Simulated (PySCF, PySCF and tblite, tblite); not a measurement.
**C5H7NO: a path driven as pyramidal inversion, and NMR exchange**

Aim: the barrier and rate of pyramidal inversion in C5H7NO (`O=CC1=CCNC1`), and what it does to NMR lines.

Computed with tblite 0.8.0 (tight binding) and PySCF 2.14.0 (DFT, with response routines of our own); each step states its level. Atoms count from 0 throughout.

### Step 1. The starting structure

14 atoms, charge 0, multiplicity 1; geometry from: force field or distance geometry start.

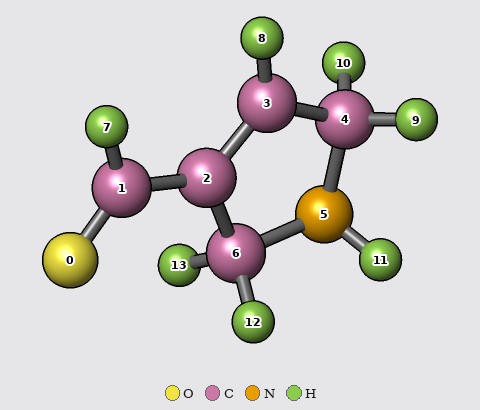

The starting geometry (oxygen yellow, carbon pink, nitrogen amber, hydrogen green), atoms numbered.

### Step 2. GFN2-xTB relaxation, start minimum

Job settings and geometry (Å):

```
{"job": {"xc": "GFN2-xTB", "basis": "xTB", "kind": "relax"}, "charge": 0, "multiplicity": 1}
O      2.972400     0.440600    -0.236100
C      2.145000    -0.441900    -0.033500
C      0.714900    -0.205500    -0.033600
C     -0.240500    -1.099900     0.204700
C     -1.581500    -0.478600     0.110300
N     -1.347700     0.931700    -0.259500
C      0.124000     1.127200    -0.344500
H      2.465800    -1.477200     0.198600
H     -0.077900    -2.150300     0.459100
H     -2.122300    -0.546100     1.058600
H     -2.180300    -0.965400    -0.676000
H     -1.710500     1.527200     0.484700
H      0.442700     1.878500     0.395100
H      0.395200     1.459300    -1.350100
```

The run is started by

```bash
OMP_NUM_THREADS=1 python ens_run.py task.json out
```

One launch serves the whole session.

The program printed:

```text
step      E/eV     max force
  0    -577.02906    1.536
  1    -577.05059    1.734
  2    -577.07250    0.245
  3    -577.07706    0.215
  4    -577.08676    0.226
  5    -577.09041    0.190
  6    -577.09332    0.120
  7    -577.09509    0.098
  8    -577.09611    0.072
  9    -577.09671    0.051
 10    -577.09721    0.052
 11    -577.09762    0.047
 12    -577.09787    0.031
 13    -577.09797    0.024
 14    -577.09803    0.021
 15    -577.09809    0.023
 16    -577.09816    0.021
 17    -577.09822    0.020
 18    -577.09828    0.021
 19    -577.09835    0.024
 20    -577.09842    0.030
 21    -577.09850    0.028
 22    -577.09856    0.018
 23    -577.09861    0.015
 24    -577.09864    0.014
 25    -577.09867    0.012
 26    -577.09869    0.011
 27    -577.09870    0.010
 28    -577.09872    0.012
 29    -577.09874    0.013
 30    -577.09877    0.014
 31    -577.09880    0.015
 32    -577.09883    0.019
 33    -577.09888    0.018
 34    -577.09893    0.020
 35    -577.09900    0.021
 36    -577.09906    0.021
 37    -577.09913    0.030
 38    -577.09925    0.039
 39    -577.09948    0.048
 40    -577.09983    0.057
 41    -577.10014    0.056
 42    -577.10055    0.066
 43    -577.10104    0.072
 44    -577.10161    0.114
 45    -577.10242    0.135
 46    -577.10370    0.146
 47    -577.10559    0.146
 48    -577.10637    0.085
 49    -577.10774    0.132
 50    -577.10918    0.097
 51    -577.10988    0.062
 52    -577.11026    0.047
 53    -577.11050    0.042
 54    -577.11059    0.067
 55    -577.11072    0.031
 56    -577.11083    0.029
 57    -577.11102    0.030
 58    -577.11116    0.029
 59    -577.11128    0.029
 60    -577.11138    0.027
 61    -577.11154    0.027
 62    -577.11173    0.036
 63    -577.11198    0.041
 64    -577.11221    0.037
 65    -577.11239    0.030
 66    -577.11253    0.026
 67    -577.11263    0.028
 68    -577.11269    0.028
 69    -577.11273    0.021
 70    -577.11275    0.011
 71    -577.11277    0.010
 72    -577.11279    0.010
 73    -577.11279    0.008
 74    -577.11280    0.006
 75    -577.11281    0.007
 76    -577.11282    0.007
 77    -577.11283    0.009
 78    -577.11284    0.011
 79    -577.11285    0.011
 80    -577.11287    0.010
 81    -577.11289    0.012
 82    -577.11290    0.012
 83    -577.11292    0.011
 84    -577.11294    0.010
 85    -577.11295    0.010
 86    -577.11297    0.009
 87    -577.11298    0.006
 88    -577.11298    0.005
 89    -577.11299    0.003
 90    -577.11299    0.002
```

Gain 0.084 eV; displacement 0.22 Å root mean square.

### Step 3. Relaxed scan, inversion

Job settings and geometry (Å):

```
{"job": {"xc": "GFN2-xTB", "basis": "xTB", "coordinate": [["t", [11, 4, 6, 5], 0.3333333333333333], ["t", [4, 6, 11, 5], 0.3333333333333333], ["t", [6, 11, 4, 5], 0.3333333333333333]], "kind": "drive"}, "charge": 0, "multiplicity": 1}
O      2.991911     0.426740    -0.227749
C      2.155761    -0.405447     0.022826
C      0.718964    -0.191837    -0.016289
C     -0.238853    -1.088981     0.240308
C     -1.587696    -0.457568     0.067791
N     -1.334997     0.981191    -0.033976
C      0.077803     1.126165    -0.391729
H      2.441639    -1.435478     0.318589
H     -0.109900    -2.122079     0.508227
H     -2.283828    -0.697548     0.873631
H     -2.034511    -0.808664    -0.873655
H     -1.504415     1.420166     0.864639
H      0.546426     1.978014     0.100930
H      0.161018     1.274856    -1.475708
```

The program printed:

```text
point  coordinate     E/eV
  0    -28.200     -577.08911
  1    -19.400     -577.03255
  2     -9.900     -576.97055
  3     -0.000     -576.94453
  4      9.900     -576.96921
  5     19.400     -577.03084
  6     28.200     -577.08812
  7     35.800     -577.08351
```

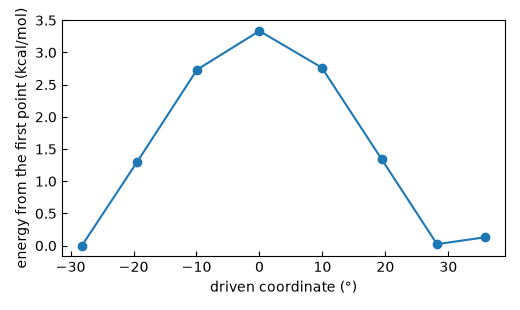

Energy along the scan.

### Step 4. Nudged elastic band, leg 1

The job, as its differences from that of step 3:

```diff
@@ -1,2 +1,2 @@
-{"job": {"xc": "GFN2-xTB", "basis": "xTB", "coordinate": [["t", [11, 4, 6, 5], 0.3333333333333333], ["t", [4, 6, 11, 5], 0.3333333333333333], ["t", [6, 11, 4, 5], 0.3333333333333333]], "kind": "drive"}, "charge": 0, "multiplicity": 1}
+{"job": {"xc": "GFN2-xTB", "basis": "xTB", "kind": "neb"}, "charge": 0, "multiplicity": 1}
 O      2.991911     0.426740    -0.227749
```

The program printed:

```text
image   E - E0 / eV
  0       0.0000
  1       0.0053
  2       0.0147
  3       0.0158
  4       0.1675
  5       0.1047
  6       0.0150
```

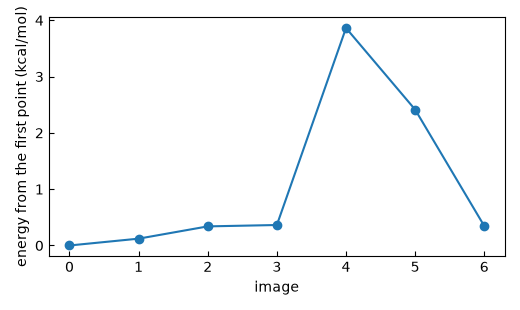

Energy along the band.

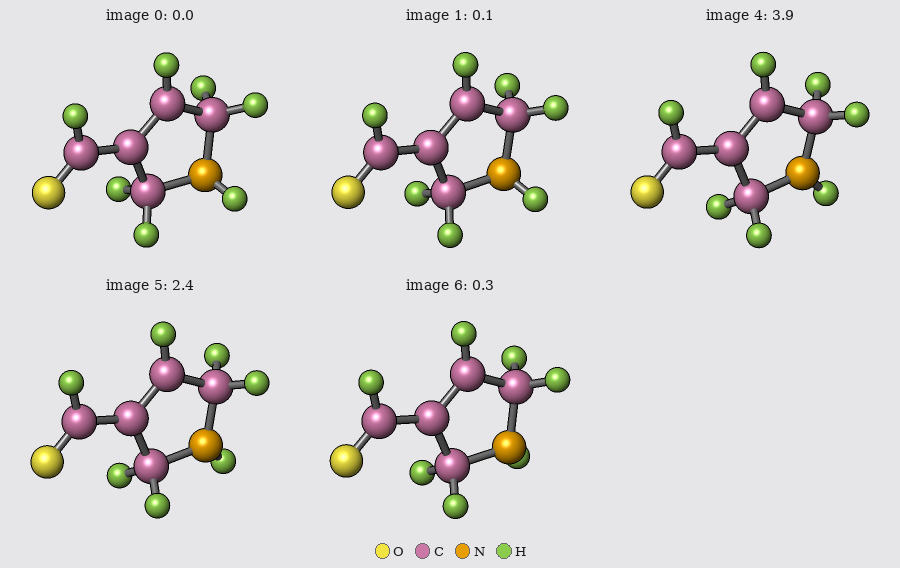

Images along the band, with energies in kcal/mol.

### Step 5. Saddle search, leg 1

Job settings and geometry (Å):

```
{"job": {"xc": "GFN2-xTB", "basis": "xTB", "kind": "saddle"}, "charge": 0, "multiplicity": 1}
O      3.016935     0.378825    -0.284510
C      2.167074    -0.450913    -0.074840
C      0.736553    -0.197898    -0.016932
C     -0.219057    -1.105205     0.213769
C     -1.570165    -0.479067     0.205406
N     -1.269932     0.893247    -0.070986
C      0.132874     1.164754    -0.217939
H      2.435458    -1.512494     0.098313
H     -0.075020    -2.156570     0.387803
H     -2.068642    -0.618777     1.181647
H     -2.219760    -0.947033    -0.554793
H     -1.973072     1.590045    -0.195815
H      0.510236     1.872637     0.536650
H      0.396517     1.568449    -1.207774
```

The program printed:

```text
step      E/eV     max force
  0    -576.94548   0.0643
  1    -576.94531   0.0575
  2    -576.94535   0.0032
lowest wavenumbers (cm-1): -561.3 102.3 157.3 186.1 255.3 419.4
```

Point group Cs; 1 imaginary mode, 561i cm⁻¹, carried by H11, N5. It was not shown to link both ends.

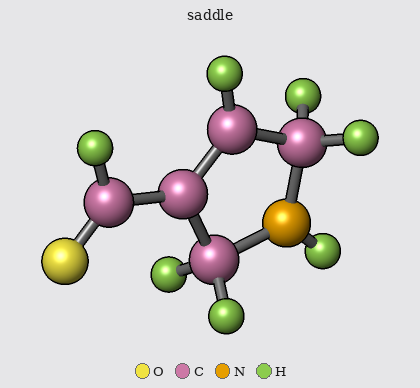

The saddle point.

### Step 6. Saddle search, leg 1

Job settings and geometry (Å):

```
{"job": {"xc": "GFN2-xTB", "basis": "xTB", "kind": "saddle"}, "charge": 0, "multiplicity": 1}
O      3.014420     0.384137    -0.279080
C      2.166998    -0.450165    -0.078939
C      0.735087    -0.202139    -0.031750
C     -0.220329    -1.108188     0.204543
C     -1.570708    -0.478969     0.207017
N     -1.270736     0.891707    -0.081290
C      0.133137     1.163229    -0.221784
H      2.438900    -1.509836     0.101208
H     -0.076445    -2.158955     0.383247
H     -2.059165    -0.619909     1.188699
H     -2.229128    -0.944651    -0.546859
H     -1.972530     1.594836    -0.175217
H      0.517363     1.862256     0.538647
H      0.393136     1.576649    -1.208444
```

The program printed:

```text
step      E/eV     max force
  0    -576.94453   0.0257
  1    -576.94534   0.0105
  2    -576.94535   0.0000
lowest wavenumbers (cm-1): -561.5 102.3 157.3 186.1 255.3 419.4
```

Point group Cs; 1 imaginary mode, 562i cm⁻¹, carried by H11, N5. It was not shown to link both ends.

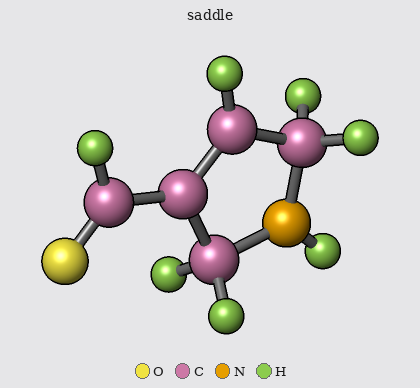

The saddle point.

### Step 7. DFT refinement, start: PBE0-D3(BJ)/def2-SVP

Job settings and geometry (Å):

```
{"job": {"xc": "PBE0", "basis": "def2-SVP", "kind": "refine"}, "charge": 0, "multiplicity": 1}
O      2.991911     0.426740    -0.227749
C      2.155761    -0.405447     0.022826
C      0.718964    -0.191837    -0.016289
C     -0.238853    -1.088981     0.240308
C     -1.587696    -0.457568     0.067791
N     -1.334997     0.981191    -0.033976
C      0.077803     1.126165    -0.391729
H      2.441639    -1.435478     0.318589
H     -0.109900    -2.122079     0.508227
H     -2.283828    -0.697548     0.873631
H     -2.034511    -0.808664    -0.873655
H     -1.504415     1.420166     0.864639
H      0.546426     1.978014     0.100930
H      0.161018     1.274856    -1.475708
```

The program printed:

```text
step      E/eV     max force
  0     -8818.59775   0.7052
  1     -8818.64163   0.1302
  2     -8818.64226   0.0306
  3     -8818.64249   0.0391
  4     -8818.64256   0.0144
```

Run time: 73 s. Hardware: 1 thread of Intel Xeon Platinum 8259CL at 2.50GHz, shared host; peak memory 0.62 GiB.

The energy fell by 0.045 eV, and the atoms moved 0.06 Å (root mean square).

DFT refinement, saddle of leg 1: PBE0-D3(BJ)/def2-SVP:

Job settings and geometry (Å):

```
{"job": {"xc": "PBE0", "basis": "def2-SVP", "kind": "refine"}, "charge": 0, "multiplicity": 1}
O      3.016721     0.379096    -0.286374
C      2.167709    -0.450575    -0.073044
C      0.736849    -0.197855    -0.016434
C     -0.218100    -1.104741     0.218520
C     -1.570808    -0.480441     0.200960
N     -1.270585     0.893199    -0.073853
C      0.132642     1.164368    -0.222896
H      2.434925    -1.512553     0.102451
H     -0.073528    -2.154965     0.400902
H     -2.082883    -0.625844     1.169143
H     -2.208285    -0.946329    -0.571836
H     -1.971478     1.599137    -0.153349
H      0.515309     1.878134     0.523966
H      0.391512     1.559369    -1.218155
```

The program printed:

```text
step      E/eV     max force
  0     -8818.54460   0.6593
  1     -8818.57690   0.1845
  2     -8818.57775   0.0218
  3     -8818.57777   0.0125
```

Wall time 56 s (1 thread of Intel Xeon Platinum 8259CL at 2.50GHz, shared host); peak memory 0.62 GiB.

Relaxing gained 0.033 eV and moved the atoms by 0.02 Å on average (rms).

**DFT refinement, end: PBE0-D3(BJ)/def2-SVP**

Job settings and geometry (Å):

```
{"job": {"xc": "PBE0", "basis": "def2-SVP", "kind": "refine"}, "charge": 0, "multiplicity": 1}
O      3.007490     0.381091    -0.345315
C      2.168425    -0.448627    -0.096347
C      0.739629    -0.197590     0.002781
C     -0.215886    -1.103949     0.230240
C     -1.561423    -0.463679     0.234078
N     -1.275526     0.966174     0.188374
C      0.127082     1.165594    -0.171052
H      2.442941    -1.508603     0.079056
H     -0.081667    -2.160434     0.379826
H     -2.120615    -0.700705     1.148268
H     -2.157571    -0.830375    -0.617570
H     -1.908130     1.475148    -0.413498
H      0.584315     1.897714     0.503222
H      0.279641     1.520262    -1.200851
```

The program printed:

```text
step      E/eV     max force
  0     -8818.61436   0.7169
  1     -8818.65682   0.1704
  2     -8818.65797   0.0739
  3     -8818.65786   0.0848
  4     -8818.65775   0.0729
  5     -8818.65816   0.0137
```

Wall time 86 s (1 thread of Intel Xeon Platinum 8259CL at 2.50GHz, shared host); peak memory 0.62 GiB.

The energy fell by 0.044 eV, and the atoms moved 0.06 Å (root mean square).

[end of part 1 of 2]
